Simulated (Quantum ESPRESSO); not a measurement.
# SrTiO3, cubic perovskite type, strained in the (001) plane: a series in biaxial strain in the plane, part 6 of 8

What law, if any, do the results for SrTiO3, cubic perovskite type, strained in the (001) plane follow against biaxial strain in the plane?

Quantum ESPRESSO 7.5; plane-wave DFT, PBE, GBRV ultrasoft pseudopotentials.

So far. Step 3 (Variable-cell relaxation, -4 %):  The last row is no step: it is a fresh SCF in the final cell with a new plane-wave basis, -2 meV from the row before. Step 6 (Relaxing cell and ions, -3 %):  The last row is no step: it is a fresh SCF in the final cell with a new plane-wave basis, -2 meV from the row before.

## Step 9: Variable-cell relaxation, 3 %

The input, m7.relax.in:

```
&control
  prefix = 'm7.relax'
  outdir = './out'
  pseudo_dir = './pseudo'
  nstep = 40
  forc_conv_thr = 0.001
  calculation = 'vc-relax'
/
&system
  ibrav = 0
  nat = 5
  ntyp = 3
  ecutwfc = 50
  ecutrho = 250
  occupations = 'fixed'
/
&electrons
  conv_thr = 1e-10
  mixing_beta = 0.6
  electron_maxstep = 120
/
&ions
/
&cell
  cell_dofree = 'z'
  press_conv_thr = 0.3
/
ATOMIC_SPECIES
  Sr  87.6200  sr_pbe_v1.uspp.F.UPF
  O   15.9990  o_pbe_v1.2.uspp.F.UPF
  Ti  47.8670  ti_pbe_v1.4.uspp.F.UPF
CELL_PARAMETERS angstrom
  4.05492838010000 0.00000000000000 0.00000000000000
  0.00000000000000 4.05492838010000 0.00000000000000
  0.00000000000000 0.00000000000000 3.93682367000000
ATOMIC_POSITIONS crystal
  Sr  0.000000000000 0.000000000000 0.000000000000
  O   0.500000000000 0.500000000000 0.000000000000
  Ti  0.500000000000 0.500000000000 0.500000000000
  O   0.500000000000 0.000000000000 0.500000000000
  O   0.000000000000 0.500000000000 0.500000000000
K_POINTS automatic
  6 6 6 0 0 0
```

On the command line:

```console
$ OMP_NUM_THREADS=1 mpirun -n 4 pw.x -nk 4 -in m7.relax.in > m7.relax.out
```

Log:

```text
[banner, memory and clock lines left out]
Program PWSCF v.7.5 starts
[...]
Message from routine setup:
[...]
number of electrons       =        40.00
     number of Kohn-Sham states=           20
     kinetic-energy cutoff     =      50.0000  Ry
     charge density cutoff     =     250.0000  Ry
[...]
number of k points=    40
[...]
Dense  grid:    29117 G-vectors     FFT dimensions: (  40,  40,  40)
[...]
negative rho (up, down):  6.546E-02 0.000E+00
     Starting wfcs are   35 randomized atomic wfcs
[...]
negative rho (up, down):  6.417E-02 0.000E+00
[...]
estimated scf accuracy    <       1.01443114 Ry
[...]
negative rho (up, down):  6.411E-02 0.000E+00
[...]
estimated scf accuracy    <       7.59278118 Ry
[...]
negative rho (up, down):  6.520E-02 0.000E+00
[...]
estimated scf accuracy    <       0.20077979 Ry
[...]
negative rho (up, down):  6.601E-02 0.000E+00
[...]
estimated scf accuracy    <       0.09371648 Ry
[...]
negative rho (up, down):  6.628E-02 0.000E+00
[...]
estimated scf accuracy    <       0.00141494 Ry
[...]
negative rho (up, down):  6.625E-02 0.000E+00
[...]
estimated scf accuracy    <       0.00316350 Ry
[...]
negative rho (up, down):  6.624E-02 0.000E+00
[...]
estimated scf accuracy    <       0.00008151 Ry
[...]
negative rho (up, down):  6.623E-02 0.000E+00
[...]
estimated scf accuracy    <       0.00001710 Ry
[...]
negative rho (up, down):  6.623E-02 0.000E+00
[...]
estimated scf accuracy    <       0.00001337 Ry
[...]
negative rho (up, down):  6.623E-02 0.000E+00
[...]
estimated scf accuracy    <       0.00000063 Ry
[...]
negative rho (up, down):  6.622E-02 0.000E+00
[...]
estimated scf accuracy    <       0.00000023 Ry
[...]
negative rho (up, down):  6.622E-02 0.000E+00
[...]
estimated scf accuracy    <       0.00000005 Ry
[...]
negative rho (up, down):  6.622E-02 0.000E+00
[...]
estimated scf accuracy    <          3.5E-09 Ry
[...]
negative rho (up, down):  6.622E-02 0.000E+00
[...]
estimated scf accuracy    <          9.4E-10 Ry
[...]
negative rho (up, down):  6.622E-02 0.000E+00
[...]
highest occupied level (ev):     8.9422
!    total energy              =    -287.00579344 Ry
     estimated scf accuracy    <          7.5E-11 Ry
[...]
one-electron contribution =     -85.42579970 Ry
     hartree contribution      =      63.29568439 Ry
     xc contribution           =     -58.23985129 Ry
     ewald contribution        =    -206.63582684 Ry
     convergence has been achieved in  15 iterations
     negative rho (up, down):  6.622E-02 0.000E+00
[...]
Total force =     0.000000     Total SCF correction =     0.000000
[...]
negative rho (up, down):  6.622E-02 0.000E+00
[...]
negative rho (up, down):  6.635E-02 0.000E+00
[...]
negative rho (up, down):  6.633E-02 0.000E+00
[...]
estimated scf accuracy    <       0.00005448 Ry
[...]
negative rho (up, down):  6.633E-02 0.000E+00
[...]
estimated scf accuracy    <       0.00005015 Ry
[...]
negative rho (up, down):  6.633E-02 0.000E+00
[...]
estimated scf accuracy    <       0.00000428 Ry
[...]
negative rho (up, down):  6.633E-02 0.000E+00
[...]
estimated scf accuracy    <       0.00000454 Ry
[...]
negative rho (up, down):  6.633E-02 0.000E+00
[...]
estimated scf accuracy    <       0.00000080 Ry
[...]
negative rho (up, down):  6.634E-02 0.000E+00
[...]
estimated scf accuracy    <       0.00000025 Ry
[...]
negative rho (up, down):  6.634E-02 0.000E+00
[...]
estimated scf accuracy    <       0.00000003 Ry
[...]
negative rho (up, down):  6.634E-02 0.000E+00
[...]
estimated scf accuracy    <       0.00000004 Ry
[...]
negative rho (up, down):  6.635E-02 0.000E+00
[...]
highest occupied level (ev):     9.0620
!    total energy              =    -287.00684405 Ry
     estimated scf accuracy    <          2.5E-11 Ry
[...]
one-electron contribution =     -84.57602744 Ry
     hartree contribution      =      63.06486959 Ry
     xc contribution           =     -58.26798889 Ry
     ewald contribution        =    -207.22769732 Ry
     convergence has been achieved in   9 iterations
     negative rho (up, down):  6.635E-02 0.000E+00
[...]
Total force =     0.000000     Total SCF correction =     0.000000
[...]
negative rho (up, down):  6.635E-02 0.000E+00
[...]
negative rho (up, down):  6.646E-02 0.000E+00
[...]
negative rho (up, down):  6.644E-02 0.000E+00
[...]
estimated scf accuracy    <       0.00005572 Ry
[...]
negative rho (up, down):  6.644E-02 0.000E+00
[...]
estimated scf accuracy    <       0.00005552 Ry
[...]
negative rho (up, down):  6.644E-02 0.000E+00
[...]
estimated scf accuracy    <       0.00000356 Ry
[...]
negative rho (up, down):  6.644E-02 0.000E+00
[...]
estimated scf accuracy    <       0.00000621 Ry
[...]
negative rho (up, down):  6.645E-02 0.000E+00
[...]
estimated scf accuracy    <       0.00000090 Ry
[...]
negative rho (up, down):  6.645E-02 0.000E+00
[...]
estimated scf accuracy    <       0.00000005 Ry
[...]
negative rho (up, down):  6.646E-02 0.000E+00
[...]
estimated scf accuracy    <       0.00000003 Ry
[...]
negative rho (up, down):  6.646E-02 0.000E+00
[...]
estimated scf accuracy    <          1.4E-09 Ry
[...]
negative rho (up, down):  6.646E-02 0.000E+00
[...]
estimated scf accuracy    <          1.0E-09 Ry
[...]
negative rho (up, down):  6.646E-02 0.000E+00
[...]
estimated scf accuracy    <          2.8E-10 Ry
[...]
negative rho (up, down):  6.646E-02 0.000E+00
[...]
estimated scf accuracy    <          4.0E-11 Ry
[...]
negative rho (up, down):  6.646E-02 0.000E+00
[...]
estimated scf accuracy    <          3.7E-11 Ry
[...]
negative rho (up, down):  6.646E-02 0.000E+00
[...]
estimated scf accuracy    <          1.2E-11 Ry
[...]
negative rho (up, down):  6.646E-02 0.000E+00
[...]
highest occupied level (ev):     9.1799
!    total energy              =    -287.00715202 Ry
     estimated scf accuracy    <          3.2E-13 Ry
[...]
one-electron contribution =     -83.75165715 Ry
     hartree contribution      =      62.84550323 Ry
     xc contribution           =     -58.29644386 Ry
     ewald contribution        =    -207.80455424 Ry
     convergence has been achieved in  14 iterations
     negative rho (up, down):  6.646E-02 0.000E+00
[...]
Total force =     0.000000     Total SCF correction =     0.000000
[...]
negative rho (up, down):  6.646E-02 0.000E+00
[...]
negative rho (up, down):  6.645E-02 0.000E+00
[...]
negative rho (up, down):  6.645E-02 0.000E+00
[...]
estimated scf accuracy    <       0.00000049 Ry
[...]
negative rho (up, down):  6.645E-02 0.000E+00
[...]
estimated scf accuracy    <       0.00000032 Ry
[...]
negative rho (up, down):  6.645E-02 0.000E+00
[...]
estimated scf accuracy    <       0.00000007 Ry
[...]
negative rho (up, down):  6.645E-02 0.000E+00
[...]
estimated scf accuracy    <       0.00000002 Ry
[...]
negative rho (up, down):  6.645E-02 0.000E+00
[...]
estimated scf accuracy    <          1.3E-09 Ry
[...]
negative rho (up, down):  6.645E-02 0.000E+00
[...]
estimated scf accuracy    <          7.2E-10 Ry
[...]
negative rho (up, down):  6.645E-02 0.000E+00
[...]
estimated scf accuracy    <          2.8E-11 Ry
[...]
negative rho (up, down):  6.645E-02 0.000E+00
[...]
estimated scf accuracy    <          1.0E-11 Ry
[...]
negative rho (up, down):  6.645E-02 0.000E+00
[...]
highest occupied level (ev):     9.1688
!    total energy              =    -287.00715514 Ry
     estimated scf accuracy    <          4.6E-13 Ry
[...]
one-electron contribution =     -83.82882028 Ry
     hartree contribution      =      62.86583832 Ry
     xc contribution           =     -58.29373032 Ry
     ewald contribution        =    -207.75044286 Ry
     convergence has been achieved in   9 iterations
     negative rho (up, down):  6.645E-02 0.000E+00
[...]
Total force =     0.000000     Total SCF correction =     0.000000
[...]
negative rho (up, down):  6.645E-02 0.000E+00
[...]
number of electrons       =        40.00
     number of Kohn-Sham states=           20
     kinetic-energy cutoff     =      50.0000  Ry
     charge density cutoff     =     250.0000  Ry
[...]
number of k points=    40
[...]
Dense  grid:    28701 G-vectors     FFT dimensions: (  40,  40,  40)
[...]
negative rho (up, down):  6.570E-02 0.000E+00
     Starting wfcs are   35 randomized atomic wfcs
[...]
negative rho (up, down):  6.409E-02 0.000E+00
[...]
estimated scf accuracy    <       0.94760566 Ry
[...]
negative rho (up, down):  6.423E-02 0.000E+00
[...]
estimated scf accuracy    <       5.65166703 Ry
[...]
negative rho (up, down):  6.553E-02 0.000E+00
[...]
estimated scf accuracy    <       0.19023080 Ry
[...]
negative rho (up, down):  6.636E-02 0.000E+00
[...]
estimated scf accuracy    <       0.08759625 Ry
[...]
negative rho (up, down):  6.658E-02 0.000E+00
[...]
estimated scf accuracy    <       0.00049186 Ry
[...]
negative rho (up, down):  6.652E-02 0.000E+00
[...]
estimated scf accuracy    <       0.00377877 Ry
[...]
negative rho (up, down):  6.650E-02 0.000E+00
[...]
estimated scf accuracy    <       0.00009625 Ry
[...]
negative rho (up, down):  6.647E-02 0.000E+00
[...]
estimated scf accuracy    <       0.00001168 Ry
[...]
negative rho (up, down):  6.647E-02 0.000E+00
[...]
estimated scf accuracy    <       0.00002843 Ry
[...]
negative rho (up, down):  6.646E-02 0.000E+00
[...]
estimated scf accuracy    <       0.00000013 Ry
[...]
negative rho (up, down):  6.645E-02 0.000E+00
[...]
estimated scf accuracy    <          3.1E-09 Ry
[...]
negative rho (up, down):  6.645E-02 0.000E+00
[...]
estimated scf accuracy    <          5.9E-09 Ry
[...]
negative rho (up, down):  6.645E-02 0.000E+00
[...]
estimated scf accuracy    <          1.4E-11 Ry
[...]
negative rho (up, down):  6.645E-02 0.000E+00
[...]
estimated scf accuracy    <          3.4E-12 Ry
[...]
negative rho (up, down):  6.645E-02 0.000E+00
[...]
estimated scf accuracy    <          1.1E-12 Ry
[...]
negative rho (up, down):  6.645E-02 0.000E+00
[...]
highest occupied level (ev):     9.1688
!    total energy              =    -287.00706023 Ry
     estimated scf accuracy    <          5.4E-14 Ry
[...]
one-electron contribution =     -83.82870744 Ry
     hartree contribution      =      62.86579268 Ry
     xc contribution           =     -58.29370261 Ry
     ewald contribution        =    -207.75044286 Ry
     convergence has been achieved in  16 iterations
     negative rho (up, down):  6.645E-02 0.000E+00
[...]
Total force =     0.000000     Total SCF correction =     0.000000
[...]
negative rho (up, down):  6.645E-02 0.000E+00
[...]
```

It took 77 s on 4 MPI ranks of Intel Xeon at 2.70GHz, shared host; peak memory 0.42 GiB.

Step by step:

```
step  energy less that of the first step (eV)  largest force (eV/Å)  volume (Å³)
   1                                   0.0000                0.0000        64.73
   2                                  -0.0143                0.0000        64.15
   3                                  -0.0185                0.0000        63.59
   4                                  -0.0185                0.0000        63.64
   5                                  -0.0172                0.0000        63.64
```

```
conventional cell, symmetrised  before  after  change
                         a (Å)   4.055  4.055  -0.0 %
                         b (Å)   4.055  4.055  -0.0 %
                         c (Å)   3.937  3.870  -1.7 %
              volume (Å³/atom)   12.95  12.73  -1.7 %
```

Final coordinates:

```xyz
5
Lattice="4.0549 0.0000 0.0000 0.0000 4.0549 0.0000 0.0000 0.0000 3.8705" Properties=species:S:1:pos:R:3 pbc="T T T"
Sr    0.0000    0.0000    0.0000
O     2.0275    2.0275    0.0000
Ti    2.0275    2.0275    1.9352
O     2.0275    0.0000    1.9352
O     0.0000    2.0275    1.9352
```

 The last row is no step: it is a fresh SCF in the final cell with a new plane-wave basis, +1 meV from the row before.

This step gave:

* free energy: -3904.9300 eV
* valence top, on the run's zero: 9.169 eV

## Step 10: Self-consistent run, 3 %

The input, m7.scf.in:

```
&control
  prefix = 'm7.scf'
  outdir = './out'
  pseudo_dir = './pseudo'
  calculation = 'scf'
  tprnfor = .true.
/
&system
  ibrav = 0
  nat = 5
  ntyp = 3
  ecutwfc = 40
  ecutrho = 200
  occupations = 'fixed'
  nbnd = 24
/
&electrons
  conv_thr = 1e-09
  mixing_beta = 0.6
  electron_maxstep = 120
/
ATOMIC_SPECIES
  Sr  87.6200  sr_pbe_v1.uspp.F.UPF
  O   15.9990  o_pbe_v1.2.uspp.F.UPF
  Ti  47.8670  ti_pbe_v1.4.uspp.F.UPF
CELL_PARAMETERS angstrom
  4.05492838000000 0.00000000000000 0.00000000000000
  0.00000000000000 4.05492838000000 0.00000000000000
  0.00000000000000 0.00000000000000 3.87046326500000
ATOMIC_POSITIONS crystal
  Sr  0.000000000000 0.000000000000 0.000000000000
  O   0.500000000000 0.500000000000 0.000000000000
  Ti  0.500000000000 0.500000000000 0.500000000000
  O   0.500000000000 0.000000000000 0.500000000000
  O   0.000000000000 0.500000000000 0.500000000000
K_POINTS automatic
  6 6 6 0 0 0
```

On the command line:

```console
$ OMP_NUM_THREADS=1 mpirun -n 4 pw.x -nk 4 -in m7.scf.in > m7.scf.out
```

Log:

```text
[banner, memory and clock lines left out]
Program PWSCF v.7.5 starts
[...]
Message from routine setup:
[...]
number of electrons       =        40.00
     number of Kohn-Sham states=           24
     kinetic-energy cutoff     =      40.0000  Ry
     charge density cutoff     =     200.0000  Ry
[...]
number of k points=    40
[...]
Dense  grid:    20549 G-vectors     FFT dimensions: (  36,  36,  36)
[...]
negative rho (up, down):  6.457E-02 0.000E+00
     Starting wfcs are   35 randomized atomic wfcs
[...]
negative rho (up, down):  6.337E-02 0.000E+00
[...]
estimated scf accuracy    <       0.97614001 Ry
[...]
negative rho (up, down):  6.322E-02 0.000E+00
[...]
estimated scf accuracy    <       7.27205592 Ry
[...]
negative rho (up, down):  6.436E-02 0.000E+00
[...]
estimated scf accuracy    <       0.22597902 Ry
[...]
negative rho (up, down):  6.517E-02 0.000E+00
[...]
estimated scf accuracy    <       0.07696718 Ry
[...]
negative rho (up, down):  6.536E-02 0.000E+00
[...]
estimated scf accuracy    <       0.00266821 Ry
[...]
negative rho (up, down):  6.536E-02 0.000E+00
[...]
estimated scf accuracy    <       0.00016939 Ry
[...]
negative rho (up, down):  6.534E-02 0.000E+00
[...]
estimated scf accuracy    <       0.00012602 Ry
[...]
negative rho (up, down):  6.535E-02 0.000E+00
[...]
estimated scf accuracy    <       0.00000467 Ry
[...]
negative rho (up, down):  6.535E-02 0.000E+00
[...]
estimated scf accuracy    <       0.00000344 Ry
[...]
negative rho (up, down):  6.535E-02 0.000E+00
[...]
estimated scf accuracy    <       0.00000006 Ry
[...]
negative rho (up, down):  6.535E-02 0.000E+00
[...]
estimated scf accuracy    <       0.00000001 Ry
[...]
negative rho (up, down):  6.534E-02 0.000E+00
[...]
highest occupied, lowest unoccupied level (ev):     9.1694   10.8651
!    total energy              =    -287.00605643 Ry
     estimated scf accuracy    <          7.6E-10 Ry
[...]
one-electron contribution =     -83.82813630 Ry
     hartree contribution      =      62.86605644 Ry
     xc contribution           =     -58.29353370 Ry
     ewald contribution        =    -207.75044286 Ry
     convergence has been achieved in  12 iterations
     negative rho (up, down):  6.534E-02 0.000E+00
[...]
Total force =     0.000000     Total SCF correction =     0.000000
[...]
```

Run time: 9.6 s. Hardware: 4 MPI ranks; peak memory 0.34 GiB; 37 s of CPU time.

This step gave:

| Property | Result |
| --- | --- |
| free energy | -3904.9163 eV |
| conduction bottom, on the run's zero | 10.87 eV |
| gap by band count | 1.696 eV |

## Step 11: Complex bands with pwcond.x, 3 %

The input, m7.cbs.in:

```
&inputcond
  outdir = './out'
  prefixl = 'm7.scf'
  band_file = 'm7.cbs'
  ikind = 0
  ewind = 4.0
  epsproj = 1e-05
  nz1 = 7
  energy0 = 4.5
  denergy = -0.1
/
3
  0.00000000 0.00000000 1.00000000
  0.50000000 0.00000000 1.00000000
  0.50000000 0.50000000 1.00000000
56
```

On the command line:

```console
$ OMP_NUM_THREADS=1 mpirun -n 4 pwcond.x -in m7.cbs.in > m7.cbs.out
```

Log:

```text
[banner, memory and clock lines left out]
Program PWCOND v.7.5 starts
[citation notice left out]

[...]
./out/m7.scf.save/

[...]
negative rho (up, down):  6.534E-02 0.000E+00
     Reading collected, re-writing distributed wavefunctions

===== INPUT FILE containing the left lead =====

     GEOMETRY:

     lattice parameter (alat)  =       7.6627  a.u.
     the volume                =     429.4632 (a.u.)^3
     the cross section         =      58.7170 (a.u.)^2
     l of the unit cell        =       0.9545 (alat)
[...]
Right moving states:
   k1(2pi/a)   k2(2pi/a)   E-Ef (eV)
   0.1897006  -0.0000000  -0.9000000
   0.1897006  -0.0000000  -0.9000000
 Left moving states:
   k1(2pi/a)   k2(2pi/a)   E-Ef (eV)
  -0.1897007  -0.0000000  -0.9000000
  -0.1897007  -0.0000000  -0.9000000

---  E-Ef =   -1.0000000  k =    0.5000000   0.5000000
---  ie =         56  ik =          3
 Nchannels of the left tip =            2
 Right moving states:
   k1(2pi/a)   k2(2pi/a)   E-Ef (eV)
   0.1700846  -0.0000000  -1.0000000
   0.1700846  -0.0000000  -1.0000000
 Left moving states:
   k1(2pi/a)   k2(2pi/a)   E-Ef (eV)
  -0.1700846  -0.0000000  -1.0000000
  -0.1700846  -0.0000000  -1.0000000

[...]
```

Wall time 3 min (4 MPI ranks); peak memory 0.32 GiB; 12 min of CPU time.

K across = (0, 0) in the cell's reciprocal vectors; values within 0.0025 1/Å of each other count once, columns are sorted by size at each energy, a dash where no further value was kept. Table of Im kz of the slowest decaying states by energy, zero at the highest filled level of the SCF mesh:

```
energy (eV)  decay 1 (Å⁻¹)  decay 2 (Å⁻¹)  decay 3 (Å⁻¹)
     -1.000          0.143          0.439          0.527
     -0.500          0.316          0.354          0.477
      0.000           0.16          0.233          0.408
      0.500          0.223          0.256          0.457
      1.000          0.232          0.255          0.484
      1.500          0.155           0.27          0.496
      2.000          0.273          0.391          0.497
      2.500          0.263          0.485          0.489
      3.000          0.238          0.457          0.471
      3.500          0.187          0.418          0.443
      4.000          0.043          0.202          0.366
      4.500          0.289           0.33          0.342
```

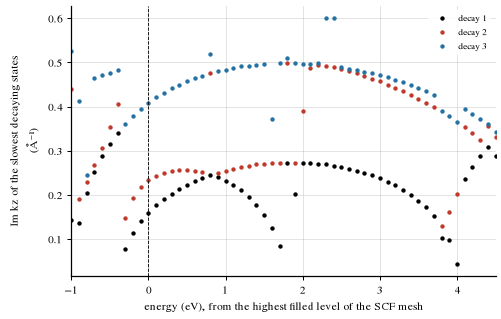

Im kz of the slowest decaying states, plotted against energy.

(Continued in part 7 of 8.)

[Logs are printed without paths, hosts, clocks, repeated set-up lines and the standing remarks that a program may print on its own settings, such as how far it seeks lower states.]

[Hosts, paths, dates, database ids (printed as entryN), source tags and the programs' standing remarks are cut or masked in the printed files.]

[Maps of the electrostatic potential energy from the unnamed code leave out the sawtooth potential of an applied field or a dipole correction, so their vacuum need not be flat; planar profiles and work functions include it.]
